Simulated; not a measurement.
# MoS2/WS2 (van der Waals superlattice) (P3m1): the gap up the ladder of methods, part 2 of 2

Aim: the gap of MoS2/WS2 (van der Waals superlattice) (P3m1) at several levels of theory on one structure, with the time that each takes.

Density functionals, hybrids and G0W0, plane waves, PAW. Known limits of the many-body steps: finite bands, screening cutoff and k mesh; no spin-orbit coupling in G0W0.

So far. Step 4 (HSE06 on the 6×6×2 mesh): Over mesh and listed points the gap is 1.137 eV, from k = Γ to k = (0.167, 0.167, 0.000). The least direct gap found is 2.120 eV, at k = (0.333, 0.333, 0.000). HSE06 against PBEsol: 1.137 − 0.589 = +0.548 eV. The runs also differ in mesh (12×12×2 and 6×6×2), so how much of this comes from the functional alone is not known.

The structure was built from a prototype and need not be the compound's stable phase.

In doubt: masses and optical values from hybrid runs of this build are listed as unsure (step 6), which bears on the screening that GW takes from such a start.

## (6) G0W0@HSE06, 9×9×2 mesh, 190 empty bands, screening to 90 eV, PAW set soft_1 files

This step: G0W0 on HSE06, plane waves, PAW; PAW set soft_1.

File input.yaml:

```yaml
crystal:
  lattice:
    - [3.1121120014, 0.0, 0.0]
    - [-1.5560560007, 2.6951680527, 0.0]
    - [0.0, 0.0, 11.7440162626]
  atoms:
    - { symbol: Mo, position: [0.3333333333, 0.6666666667, 0.2499747247] }
    - { symbol: S, position: [0.6666666667, 0.3333333333, 0.3829651741] }
    - { symbol: S, position: [0.6666666667, 0.3333333333, 0.1169856793] }
    - { symbol: W, position: [0.6666666667, 0.3333333333, 0.750025261] }
    - { symbol: S, position: [0.3333333333, 0.6666666667, 0.8840237041] }
    - { symbol: S, position: [0.3333333333, 0.6666666667, 0.6160254567] }
kpoints:
  mp_grid: { grid: [9, 9, 2] }
hamiltonian:
  xc: hse06
  pseudopotentials: { kind: paw, paw: { folder: soft_1 } }
scf:
  occupations: { method: fixed }
gw:
  n_empty_bands: 190
  ecut_chi: 90
  qp_bands: [v2, c2]
  qp_kpoints: band_edges
  screening: { model: contour_deformation }
```

On the command line:

```
$ dft run input.yaml --threads 3 --pin off --max-ram 92160MiB --backend cuda --events-out ev --progress --plain --runs-dir out --devices 1 --max-vram 13GiB
```

Numbers of over 12 decimals in the logs are rounded to 6 here.

Log:

```text
GPUs: using 1 of 1 available (devices: 1).
[...]
GPU FFT provider: cuFFT
GPU libraries: cuBLAS 13.8.2, cuFFT 12.4.0, cuSOLVER 12.3.4
Crystal: 6 atoms, lattice volume = 98.505 Å³
Basis set: ecut = 420 eV, 1899 PW (Γ)
Bands: 32, of which v1, the nominal top of the filled ones, is band 26 counted from 1 (25 counted from 0)
Symmetry: 6 space group operations
[...]
k-points: 24 of 162 (time reversal used)
[...]
1    27     15.1592   -13.5996    -4.0377   -17.9478  0.7769    15.4709    15.4697  root
     1    28     15.1592   -13.5996    -4.0377   -17.9478  0.7769    15.4709    15.4697  root
[...]
23    25     11.4826   -19.0082     0.5932   -18.7731  0.7771    11.8398    11.8407  root
    23    26     11.6888   -18.5969     0.6602   -18.1492  0.7915    11.9010    11.9014  root
    23    27     13.9275   -16.0951    -3.6009   -20.1424  0.7730    14.3758    14.3739  root
    23    28     14.3570   -15.7530    -3.5492   -19.6276  0.7904    14.6833    14.6824  root
[key lines of the parts left out:]
Free energy (F): -18960.084481 eV
Fermi energy:    12.508018 eV
```

The job ended after 86 s (1 × NVIDIA H100 80GB HBM3 (shared by 6 runs) with 3 threads of AMD EPYC 7R13 (Zen 3), shared host; peak memory 2.1 GiB; 2 min of CPU time).

Numbers from this step:

- bands summed: 216
- RPA ε∞ on this mesh (eigenvalues): 6.380, 11.87, 11.87
- plane waves in the screening matrix: 205
- G0W0 gap over the corrected points: 1.251 eV
- k of the valence top: 0, 0, 0
- k of the conduction bottom: 0.1111, 0.2222, 0
- starting gap on the mesh: 1.251 eV
- Z at the valence top: 0.7845
- Z at the conduction bottom: 0.7884
- least direct G0W0 gap over the corrected points: 2.298 eV

Over 16 of 24 irreducible mesh points the G0W0 gap is 1.251 eV, from k = Γ to k = (0.111, 0.222, 0.000). The HSE06 gap of this run on the mesh is 1.251 eV. The two states that bound the G0W0 gap lie that far apart at the start, so the correction of the gap is 1.251 − 1.251 = +0.000 eV. G0W0@HSE06 against G0W0@PBEsol with 436 bands: 1.251 − 1.113 = +0.138 eV. The runs also differ in empty bands (410 and 190) and screening cutoff (eV) (150.0 and 90), so how much of this comes from the start alone is not known.

## (7) Gap and time by level

Each gap is the least one over the points named; times are wall times on shared hosts, not benchmarks. A G0W0 time includes the run's own self-consistent start. Runs with listed points see these and the mesh alone, so an edge that moves elsewhere is missed. Rows marked * are further runs, not shown as steps, whose inputs differ from the G0W0 step on the same start in the columns given; solver thresholds can differ too.

| level | mesh | files, cutoff | bands summed, screening | points | gap (eV) | valence top | conduction bottom | least direct gap (eV) | time |
| --- | --- | --- | --- | --- | --- | --- | --- | --- | --- |
| PBEsol | 12×12×2 | soft_1 PAW, 420 eV | - | mesh and path | 0.589 | Γ | (0.167, 0.167, 0.000) | 1.657 | 8.4 s |
| PBEsol+SOC | 12×12×2 | soft_1 PAW, 420 eV | - | mesh and listed points | 0.544 | Γ | (0.167, 0.167, 0.000) | 1.482 | 9.5 s |
| HSE06 | 6×6×2 | soft_1 PAW, 420 eV | - | mesh and listed points | 1.137 | Γ | (0.167, 0.167, 0.000) | 2.120 | 18 s |
| G0W0@PBEsol* | 9×9×2 | soft_1 PAW, 420 eV | 129, 60 eV | 16 of 24 irreducible mesh points | 1.013 | Γ | (0.111, 0.222, 0.000) | 2.208 | 36 s |
| G0W0@PBEsol | 9×9×2 | soft_1 PAW, 420 eV | 436, 150 eV | 16 of 24 irreducible mesh points | 1.113 | Γ | (0.111, 0.222, 0.000) | 2.199 | 1.7 min |
| G0W0@HSE06 | 9×9×2 | soft_1 PAW, 420 eV | 216, 90 eV | 16 of 24 irreducible mesh points | 1.251 | Γ | (0.111, 0.222, 0.000) | 2.298 | 86 s |

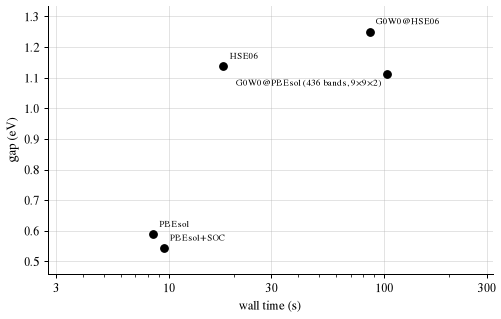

Gap against wall time for the runs shown as steps.

## (8) What came out

```json
{
 "PBEsol, over mesh and path": "0.589 eV",
 "PBEsol+SOC, over mesh and listed points": "0.544 eV",
 "HSE06, over mesh and listed points": "1.137 eV",
 "G0W0@PBEsol (436 bands, 9×9×2), over 16 of 24 irreducible mesh points": "1.113 eV",
 "G0W0@HSE06, over 16 of 24 irreducible mesh points": "1.251 eV",
 "known limits": "finite bands, screening cutoff and k mesh; no spin-orbit coupling in G0W0"
}
```

What this shows: The rows run from 0.544 eV (PBEsol+SOC) to 1.251 eV (G0W0@HSE06). They differ in mesh, bands and screening cutoff of G0W0 and the points over which the gap was sought as well as in level, so only pairs that share these are like for like. PBEsol+SOC against PBEsol: 0.544 − 0.589 = −0.045 eV, with the same mesh, set of files (read in its fully relativistic form for the spin-orbit run) and cutoff, and both edges at the same k points. The spin-orbit run sees mesh and listed points alone, so its gap is an upper bound: the coupling can move an edge off these points, the more so as this crystal has no centre of inversion, and the change over the zone, its sign included where it is small, is not known. G0W0@PBEsol (436 bands, 9×9×2) moves the gap of its own start on the mesh by 1.113 − 0.697 = +0.416 eV, between the same two levels. Over mesh and path, PBEsol puts the conduction bottom at k = (0.167, 0.167, 0.000), where no G0W0 correction was computed. The G0W0 gap over the whole zone is therefore not known from this run; at its settings it can only be equal to or under the 1.113 eV found, and no correction is carried over from another point. For the start itself the gap is 0.589 eV over mesh and path and 0.697 eV on the mesh of the G0W0 run, in runs that differ in mesh (12×12×2 and 9×9×2). G0W0@HSE06 moves the gap of its own start on the mesh by 1.251 − 1.251 = +0.000 eV, between the same two levels. Over mesh and listed points, HSE06 puts the conduction bottom at k = (0.167, 0.167, 0.000), where no G0W0 correction was computed. The G0W0 gap over the whole zone is therefore not known from this run; at its settings it can only be equal to or under the 1.251 eV found, and no correction is carried over from another point. For the start itself the gap is 1.137 eV over mesh and listed points and 1.251 eV on the mesh of the G0W0 run, in runs that differ in mesh (6×6×2 and 9×9×2). What spin-orbit coupling does to the G0W0 levels was not computed, so no sum with the G0W0 gap is formed. For G0W0@PBEsol: from 129 bands and 60 eV to 436 bands and 150 eV the gap moves by 1.113 − 1.013 = +0.100 eV; bands and screening cutoff rise together, so their parts are not told apart. Two runs can't test a law of convergence, so the limit is not known. The other G0W0 rows are shown at one basis each (216 bands), so their distance from the limit is not known here. The G0W0 runs are scalar-relativistic. No pair of G0W0 runs that differ in the mesh alone is shown (9×9×2 is a supercell whose nearest images lie 23 Å apart), so the error from the mesh is not known here. G0W0 is shown with one set of atomic data (soft_1 PAW), so the error from the files is not known here.

[Paths, hosts, dates, memory and timing lines, banners, echoed tables and standing remarks are left out of the program output.]

[Logs are printed without paths, hosts, clocks, repeated set-up lines and the standing remarks that a program may print on its own settings, such as how far it seeks lower states.]

[Runs of the session that timed out or met a known fault of the program may be left out.]

[Cells called generated may have been cut or substituted from an entry of the Crystallography Open Database or the Materials Project.]

[Hosts, paths, dates, database ids (printed as entryN), source tags and the programs' standing remarks are cut or masked in the printed files.]

[Where an RPA ε∞ is given, it is that of the G0W0 mesh and is not shown converged in it. Names of k-points follow the symmetry that the program found, which can be lower than the space group named. Band edges on a path are those of the sampled points; other points can move an edge, and change direct to indirect where valleys lie close.]

[Hybrid gaps are those of their k-mesh and are not shown converged in it.]
